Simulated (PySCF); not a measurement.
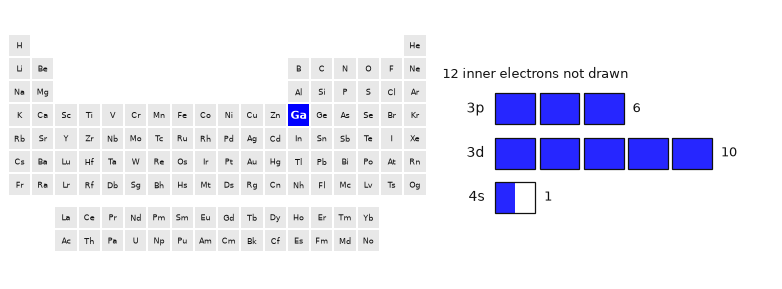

Figure 1. Left, the place of gallium in the periodic table; right, the outer shells of the nominal configuration: a box for each of the 2l + 1 orbitals, shaded by the share of the shell that is filled, with the electron count at the right.

**Atomic calculation for Ga²⁺**

Ga²⁺, configuration 1s2 2s2 2p6 3s2 3p6 3d10 4s1, multiplicity 2. Computed at this level: unrestricted HF, STO-3G, non-relativistic, point nucleus (PySCF).

## Input file
```python
from pyscf import gto, scf, dft, mp, cc
import basis_set_exchange as bse
mol = gto.M(atom="Ga 0 0 0", charge=2, spin=1, symmetry="D2h",
            basis=gto.basis.parse(bse.get_basis("STO-3G", elements=["Ga"], fmt="nwchem", header=False)))
mf = scf.UHF(mol)
mf.irrep_nelec = {'Ag': (6, 5), 'B1g': (1, 1), 'B2g': (1, 1), 'B3g': (1, 1), 'B1u': (2, 2), 'B2u': (2, 2), 'B3u': (2, 2)}
mf.kernel()
```

The script is an equivalent of what the driver set up; the driver started from orbitals of its own, so the log can be shorter than this script's would be, and it computed the properties (radii, ⟨L²⟩, response) afterwards. It held the occupations shell by shell, which the script's counts by irreducible representation don't always enforce.

Hardware: 1 thread of Arm Neoverse N1, 45 GiB of memory available, shared host.

The run was one of a batch that the task file lists, launched with:
```bash
OMP_NUM_THREADS=1 python <driver script> TASK.json OUT
```

## Log (extracts)
```
damping factor = 0
level_shift factor = 0
DIIS = <class 'pyscf.scf.diis.CDIIS'>
diis_start_cycle = 1
diis_space = 10
diis_damp = 0
SCF conv_tol = 1e-09
SCF conv_tol_grad = None
number electrons alpha = 15  beta = 14
cycle= 1 E= -1900.00346507659  delta_E= -4.87e-11  |g|= 1.7e-06  |ddm|= 5.37e-06
converged SCF energy = -1900.00346507659  <S^2> = 0.75001565  2S+1 = 2.0000156
```

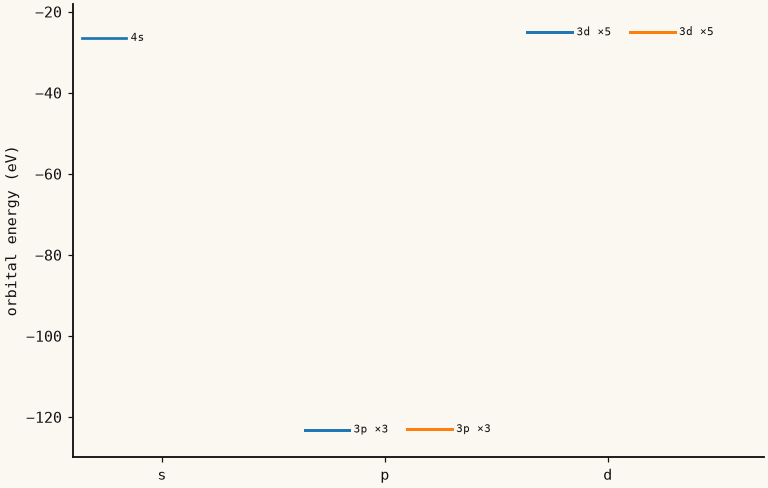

Figure 2. Orbital energies of the mean field, from the top down to −123.1 eV, by angular momentum, α spin at the left of each column and β at the right; ×n counts the orbitals under one label. The highest filled orbital is 3d β at −25.0 eV, the lowest empty one s β at −16.8 eV.

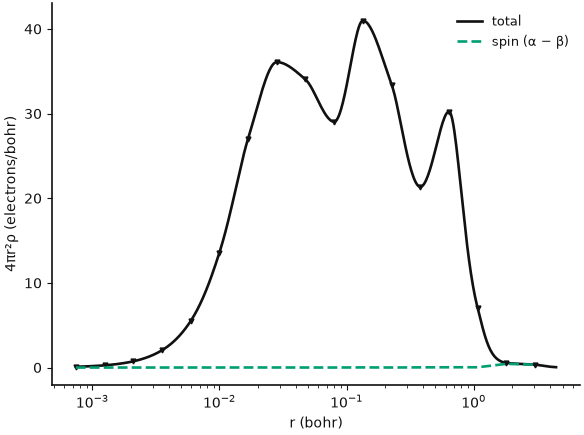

Figure 3. Spherically averaged radial density 4πr²ρ of the mean field and its spin part; markers are the stored points, which are sparse, and the line is a monotone interpolation between them. The largest stored value is 41.0 electrons/bohr at r = 0.13 bohr. Root-mean-square radii of the shells: 2p 0.214, 2s 0.234, 3d 0.712, 3s 0.738, 3p 0.759, 4s 2.66 bohr.

## Outcome

| quantity | value |
| --- | --- |
| outcome | converged |
| total energy | −1900.0035 hartree |
| kinetic energy | 1898.8771 hartree |
| −E/T (1 by the virial theorem at the basis-set limit) | 1.0006 |
| ⟨S²⟩ | 0.750 |
| SCF iterations | 1 |

## What is odd here

This input holds a deliberate oddity: minimal basis. The program ran to the end. Its numbers are those of this setting; this run alone doesn't show how far the oddity moves them.

The PySCF run behind this took 0.06 s on one thread of Arm Neoverse N1. The machine was shared with other jobs. Work shared with other runs, such as the integrals, isn't counted.
